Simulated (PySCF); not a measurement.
# C₅H₈FNO: a tour of settings

Aim: see how C₅H₈FNO (`O=CN[C@@H]1CC[C@H]1F`) answers to the choice of functional, basis, grid and SCF options.

Computed with PySCF 2.14.0, with density-fitted response routines of our own, on a single molecule, in the gas phase or a continuum. Atoms count from 0, in the outputs and in this text.

**1. The starting structure**

16 atoms, charge 0, multiplicity 1; geometry from: GFN2-xTB.

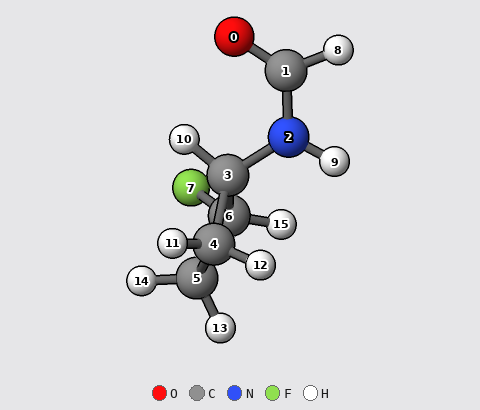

As it starts; oxygen red, carbon grey, nitrogen blue, fluorine green, hydrogen white, atoms numbered; sticks join atoms by distance.

**2. Shielding tensors: PBE0/pcSseg-1**

Job settings and geometry (Å):

```
{"job": {"kind": "nmr", "xc": "PBE0", "basis": "pcSseg-1"}, "charge": 0, "multiplicity": 1}
O      2.805942    -1.311606     0.293397
C      2.618583    -0.165640    -0.018050
N      1.409235     0.422387    -0.147639
C      0.180020    -0.276160     0.091407
C     -0.865543    -0.314215    -1.044204
C     -1.959683     0.023788    -0.018408
C     -0.867838     0.411635     0.985457
F     -1.004739    -0.108250     2.244260
H      3.440635     0.540498    -0.237949
H      1.348734     1.388560    -0.428058
H      0.443803    -1.266984     0.466002
H     -0.965743    -1.260234    -1.568205
H     -0.707854     0.482906    -1.768188
H     -2.663783     0.806453    -0.287475
H     -2.504810    -0.853095     0.320910
H     -0.714557     1.488902     1.105332
```

Method: GIAO PBE0/pcSseg-1 NMR shielding, non-relativistic, gas phase.

Launch:

```sh
$ OMP_NUM_THREADS=1 python probes_run.py task.json out
```

One launch serves the whole session: the jobs run in the order shown.

What it wrote:

```text
coarse grid: 13624 points
cycle   1  E = -424.4084110635  dE =  1.350e+00  |g| = 9.223e-01  |ddm| = 3.594e+00
cycle   2  E = -423.8274559153  dE =  5.810e-01  |g| = 1.938e+00  |ddm| = 2.530e+00
cycle   3  E = -424.5632555842  dE = -7.358e-01  |g| = 2.392e-01  |ddm| = 1.975e+00
cycle   4  E = -424.5728555720  dE = -9.600e-03  |g| = 1.034e-01  |ddm| = 2.270e-01
cycle   5  E = -424.5746215974  dE = -1.766e-03  |g| = 1.977e-02  |ddm| = 6.654e-02
cycle   6  E = -424.5746978559  dE = -7.626e-05  |g| = 7.030e-03  |ddm| = 1.739e-02
cycle   7  E = -424.5747081922  dE = -1.034e-05  |g| = 1.439e-03  |ddm| = 5.664e-03
cycle   8  E = -424.5747086134  dE = -4.212e-07  |g| = 4.998e-04  |ddm| = 1.786e-03
final grid: 132824 points
cycle   9  E = -424.6378557955  dE = -3.460e-05  |g| = 1.210e-02  |ddm| = 3.326e-02
cycle  10  E = -424.6377884188  dE =  6.738e-05  |g| = 2.238e-02  |ddm| = 2.357e-02
cycle  11  E = -424.6378845597  dE = -9.614e-05  |g| = 2.547e-03  |ddm| = 1.644e-02
cycle  12  E = -424.6378859259  dE = -1.366e-06  |g| = 3.888e-04  |ddm| = 2.168e-03
cycle  13  E = -424.6378859476  dE = -2.164e-08  |g| = 1.799e-04  |ddm| = 4.433e-04
cycle  14  E = -424.6378859526  dE = -5.063e-09  |g| = 2.936e-05  |ddm| = 1.231e-04
cycle  15  E = -424.6378859528  dE = -1.438e-10  |g| = 1.090e-05  |ddm| = 3.271e-05
converged SCF energy = -424.6378859528

GIAO shielding tensors (ppm)
atom      isotropic    diamagn.    paramagn.     s11        s22        s33       span
  0 O      -80.835     401.598    -482.433   -389.562   -197.198    344.256    733.819
  1 C       28.165     242.735    -214.570    -68.909     58.854     94.550    163.458
  2 N      111.192     328.165    -216.973     -3.089    131.660    205.007    208.096
  3 C      137.044     249.197    -112.152    109.176    135.920    166.037     56.860
  4 C      164.250     249.329     -85.079    147.093    159.837    185.820     38.727
  5 C      162.257     253.417     -91.160    148.175    156.952    181.643     33.467
  6 C       88.791     244.057    -155.266     59.465     76.296    130.613     71.148
  7 F      356.316     471.040    -114.724    310.639    375.096    383.213     72.574
  8 H       23.621      25.065      -1.444     19.564     23.443     27.856      8.291
  9 H       27.037      34.860      -7.824     23.135     28.364     29.611      6.476
 10 H       26.448      32.391      -5.943     22.524     26.964     29.857      7.333
 11 H       29.295      30.378      -1.083     26.114     26.373     35.397      9.283
 12 H       30.545      31.537      -0.992     27.572     28.688     35.375      7.802
 13 H       29.522      29.460       0.062     26.062     26.570     35.935      9.873
 14 H       29.714      30.012      -0.298     26.918     27.348     34.876      7.958
 15 H       26.895      30.992      -4.097     24.089     27.533     29.062      4.973
```

Run time: 32 s. Hardware: 1 thread of Intel Xeon Platinum 8375C at 2.90GHz, shared host; peak memory 0.79 GiB.

Shifts follow as δ = σ(reference) − σ, with reference shieldings (ppm) from runs at the same level and on the same kind of geometry: ¹H TMS 31.72, ¹³C TMS 186.9, ¹⁹F CFCl3 170.9, ¹⁵N NH3 267.7, ¹⁷O H2O 336.1. The references are single molecules in the gas phase, so shifts against H2O, NH3, PH3, H3PO4 or CFCl3 are not on the usual liquid scales and can be off by tens of ppm.

```tsv
atoms	environment	σ (ppm)	δ (ppm)	δ scaled to CDCl3
C1	amide carbonyl carbon	28.2	158.8	153.0
C6	sp3 CH bonded to F	88.8	98.1	93.9
C3	sp3 CH bonded to N	137.0	49.9	46.8
C5	sp3 CH2 in a ring	162.3	24.7	22.2
C4	sp3 CH2 in a ring	164.2	22.7	20.2
H8	hydrogen on an amide carbonyl carbon	23.62	8.10	7.74
H10	hydrogen on an sp3 CH bonded to N	26.45	5.27	5.07
H15	hydrogen on an sp3 CH bonded to F	26.89	4.82	4.65
H9	hydrogen on an amide-type nitrogen	27.04	4.68	–
H11	hydrogen on an sp3 CH2 in a ring	29.29	2.42	2.39
H13	hydrogen on an sp3 CH2 in a ring	29.52	2.19	2.17
H14	hydrogen on an sp3 CH2 in a ring	29.71	2.00	1.99
H12	hydrogen on an sp3 CH2 in a ring	30.54	1.17	1.21
O0	amide-type carbonyl oxygen	-80.8	416.9	–
N2	amide-type nitrogen	111.2	156.5	–
F7	fluorine on an sp3 carbon	356.3	-185.4	–
```

The scaled column applies a straight-line fit of computed shieldings to shifts measured in CDCl3; 19F shifts take a fit of their own (root-mean-square error 0.16 ppm for H, 1.9 ppm for C).

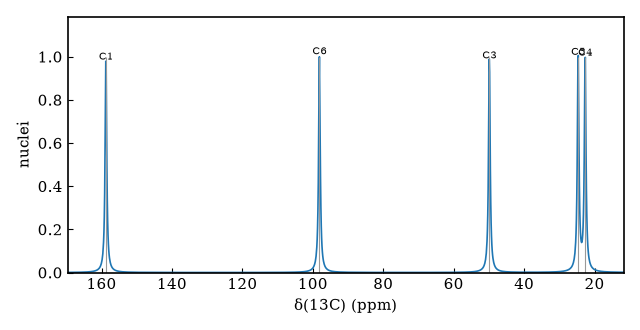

¹³C lines at the computed shifts, without couplings. Lines are broadened to a width of 0.54 ppm (Lorentzian).

The run also stored atomic charges by several schemes (e):

```tsv
atoms	Mulliken	IAO	Hirshfeld	ESP fit
O0	-0.43	-0.48	-0.28	-0.52
C1	0.42	0.31	0.13	0.53
N2	-0.46	-0.34	-0.10	-0.77
C3	-0.11	-0.04	0.01	0.52
C4	-0.14	-0.28	-0.07	-0.28
C5	-0.23	-0.29	-0.08	-0.14
C6	0.27	0.18	0.06	0.12
F7	-0.32	-0.32	-0.12	-0.27
```

Hirshfeld charges:

O0 -0.28; C1 0.13; N2 -0.10; C3 0.01; C4 -0.07; C5 -0.08; C6 0.06; F7 -0.12; H8 0.05; H9 0.14; H10 0.05; H11 0.05; H12 0.04; H13 0.04; H14 0.05; H15 0.04

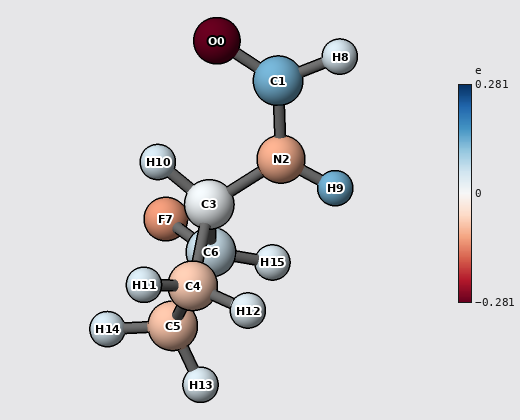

Hirshfeld charges, as colours on the atoms.

Mayer bond orders: O0–C1 1.91, C1–N2 1.18, N2–C3 0.87, C3–C4 1.00, C4–C5 1.05, C5–C6 1.04, C6–F7 0.90, C6–C3 0.99.

Ring of atoms C3, C4, C5, C6: NICS(0) -3.5, NICS(1) -2.1, NICS(1)zz 0.9 ppm (means of both faces). The ring holds saturated atoms, so no π current runs round it: these values come from its σ bonds, any local π bonds and neighbouring rings, and say nothing of aromaticity.

**3. Excited states and response: PBE0/def2-SVPD**

Settings changed since step 2:

```diff
@@ -1,2 +1,2 @@
-{"job": {"kind": "nmr", "xc": "PBE0", "basis": "pcSseg-1"}, "charge": 0, "multiplicity": 1}
+{"job": {"kind": "uv", "xc": "PBE0", "basis": "def2-SVPD", "nstates": 6, "ntriplets": 2}, "charge": 0, "multiplicity": 1}
 O      2.805942    -1.311606     0.293397
```

Method: TDDFT PBE0/def2-SVPD, vertical, gas phase, core orbitals frozen in the response.

What it wrote:

```text
coarse grid: 13624 points
cycle   1  E = -424.1794599226  dE =  1.275e+00  |g| = 8.746e-01  |ddm| = 6.066e+00
cycle   2  E = -423.5832321974  dE =  5.962e-01  |g| = 1.916e+00  |ddm| = 4.519e+00
cycle   3  E = -424.3287680106  dE = -7.455e-01  |g| = 2.149e-01  |ddm| = 3.769e+00
cycle   4  E = -424.3364214459  dE = -7.653e-03  |g| = 1.030e-01  |ddm| = 3.420e-01
cycle   5  E = -424.3383389579  dE = -1.918e-03  |g| = 1.841e-02  |ddm| = 1.174e-01
cycle   6  E = -424.3384062679  dE = -6.731e-05  |g| = 6.461e-03  |ddm| = 3.832e-02
cycle   7  E = -424.3384154586  dE = -9.191e-06  |g| = 1.198e-03  |ddm| = 1.243e-02
final grid: 132824 points
cycle   8  E = -424.4007636079  dE = -3.051e-05  |g| = 1.265e-02  |ddm| = 1.532e-01
cycle   9  E = -424.4006818861  dE =  8.172e-05  |g| = 2.388e-02  |ddm| = 4.173e-02
cycle  10  E = -424.4007961080  dE = -1.142e-04  |g| = 2.520e-03  |ddm| = 2.671e-02
cycle  11  E = -424.4007975252  dE = -1.417e-06  |g| = 3.649e-04  |ddm| = 3.798e-03
cycle  12  E = -424.4007975461  dE = -2.095e-08  |g| = 1.656e-04  |ddm| = 9.501e-04
cycle  13  E = -424.4007975508  dE = -4.668e-09  |g| = 3.250e-05  |ddm| = 2.259e-04
cycle  14  E = -424.4007975510  dE = -1.957e-10  |g| = 1.111e-05  |ddm| = 1.005e-04
converged SCF energy = -424.4007975510

Static polarisability (au): isotropic 70.068, principal 60.427 65.150 84.628

Singlet excitations
state   eV       nm        f      main configurations
  1   5.7996    213.8   0.00116   H-1->L+1 0.91
  2   6.6452    186.6   0.00831   H->L 0.93
  3   6.8819    180.2   0.06050   H-1->L 0.69, H->L+1 0.24
  4   7.2352    171.4   0.17842   H->L+1 0.57, H-1->L 0.20
  5   7.5225    164.8   0.01799   H->L+2 0.88
  6   7.5700    163.8   0.00802   H->L+3 0.89

Triplet excitations (Tamm-Dancoff, eV): 5.2514 5.3707
```

It took 37 s on 1 thread of Intel Xeon Platinum 8375C at 2.90GHz, shared host; peak memory 0.88 GiB.

Frontier orbitals and where they lie:

```tsv
orbital	eV	atoms
HOMO−3	-9.38	C5 21 %, F7 20 %, C6 18 %
HOMO−2	-9.27	F7 18 %, C6 17 %, C5 16 %
HOMO−1	-7.70	O0 67 %, C1 14 %, H8 8 %
HOMO	-7.66	N2 38 %, O0 24 %, C3 8 %
LUMO	0.27	H9 25 %, C1 11 %, H12 11 %
LUMO+1	0.40	C1 37 %, O0 25 %, N2 15 %
LUMO+2	0.88	C5 16 %, C4 11 %, H14 10 %
```

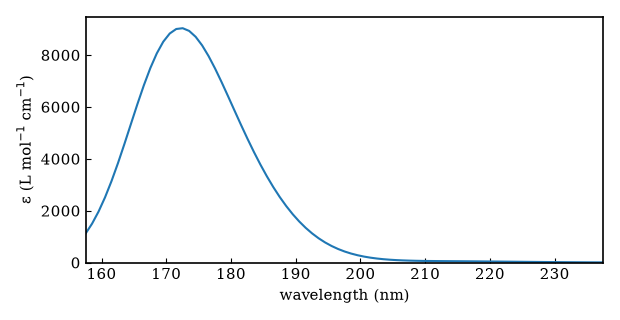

Absorption spectrum: each of the 6 states is a Gaussian band of 0.4 eV half-width at 1/e. Beyond the last state computed it falls off for lack of states.

Further results of this job:

```tsv
property	computed
dipole moment (D)	4.85
polarisability (Å³)	10.38
HOMO–LUMO gap (eV)	7.93
−ε(HOMO) (eV)	7.66
```

**4. NMR shieldings: BLYP/ANO-RCC-VDZP in cyclohexane**

Settings changed since step 3:

```diff
@@ -1,2 +1,2 @@
-{"job": {"kind": "uv", "xc": "PBE0", "basis": "def2-SVPD", "nstates": 6, "ntriplets": 2}, "charge": 0, "multiplicity": 1}
+{"job": {"kind": "nmr", "xc": "BLYP", "basis": "ANO-RCC-VDZP", "solvent": "cyclohexane", "pop": true, "grid": 1}, "charge": 0, "multiplicity": 1}
 O      2.805942    -1.311606     0.293397
```

With the program's defaults for keys left out, this is: GIAO BLYP/ANO-RCC-VDZP NMR shielding, non-relativistic, IEF-PCM cyclohexane.

What it wrote:

```text
final grid: 61280 points
cycle   1  E = -424.9237989122  dE =  1.154e+00  |g| = 1.022e+00  |ddm| = 5.675e+00
cycle   2  E = -422.7578727924  dE =  2.166e+00  |g| = 3.000e+00  |ddm| = 5.685e+00
cycle   3  E = -425.0675705493  dE = -2.310e+00  |g| = 5.876e-01  |ddm| = 5.407e+00
cycle   4  E = -425.1372671898  dE = -6.970e-02  |g| = 2.424e-01  |ddm| = 8.796e-01
cycle   5  E = -425.1477283053  dE = -1.046e-02  |g| = 9.014e-02  |ddm| = 2.556e-01
cycle   6  E = -425.1493796233  dE = -1.651e-03  |g| = 2.622e-02  |ddm| = 9.855e-02
cycle   7  E = -425.1495396390  dE = -1.600e-04  |g| = 4.937e-03  |ddm| = 2.904e-02
cycle   8  E = -425.1495443939  dE = -4.755e-06  |g| = 2.223e-03  |ddm| = 6.425e-03
cycle   9  E = -425.1495453331  dE = -9.392e-07  |g| = 5.912e-04  |ddm| = 2.074e-03
cycle  10  E = -425.1495453676  dE = -3.448e-08  |g| = 3.923e-04  |ddm| = 8.197e-04
cycle  11  E = -425.1495454027  dE = -3.510e-08  |g| = 8.152e-05  |ddm| = 4.201e-04
cycle  12  E = -425.1495454042  dE = -1.491e-09  |g| = 1.608e-05  |ddm| = 9.016e-05
cycle  13  E = -425.1495454042  dE = -2.615e-12  |g| = 1.654e-05  |ddm| = 3.703e-05
converged SCF energy = -425.1495454042

GIAO shielding tensors (ppm)
atom      isotropic    diamagn.    paramagn.     s11        s22        s33       span
  0 O      -25.656     404.916    -430.572   -305.720   -119.021    347.772    653.492
  1 C       34.909     245.541    -210.632    -50.292     60.298     94.720    145.012
  2 N       97.973     313.415    -215.441    -16.939    122.014    188.845    205.785
  3 C      131.502     247.238    -115.736    103.302    128.777    162.426     59.124
  4 C      160.282     243.884     -83.602    142.837    154.646    183.364     40.528
  5 C      157.613     243.073     -85.460    143.371    151.153    178.314     34.944
  6 C       81.860     243.671    -161.811     50.019     69.600    125.960     75.941
  7 F      359.878     470.098    -110.219    315.308    380.317    384.010     68.702
  8 H       23.250      26.797      -3.547     19.623     23.043     27.085      7.462
  9 H       26.542      34.964      -8.422     23.475     27.468     28.683      5.208
 10 H       26.407      34.510      -8.103     22.746     26.353     30.122      7.376
 11 H       29.408      31.324      -1.916     26.562     27.004     34.659      8.097
 12 H       30.688      32.753      -2.066     27.980     29.270     34.812      6.832
 13 H       29.517      29.588      -0.071     26.576     26.954     35.019      8.443
 14 H       30.003      30.164      -0.161     27.499     28.072     34.438      6.939
 15 H       26.770      32.357      -5.586     24.216     27.141     28.953      4.737
```

Wall time 34 s (1 thread of Intel Xeon Platinum 8375C at 2.90GHz, shared host); peak memory 0.81 GiB.

This run: σ C1 34.9, C6 81.9, C3 131.5, C5 157.6, H8 23.25, H10 26.41 ppm.

(Part 1 of 3 ends here.)
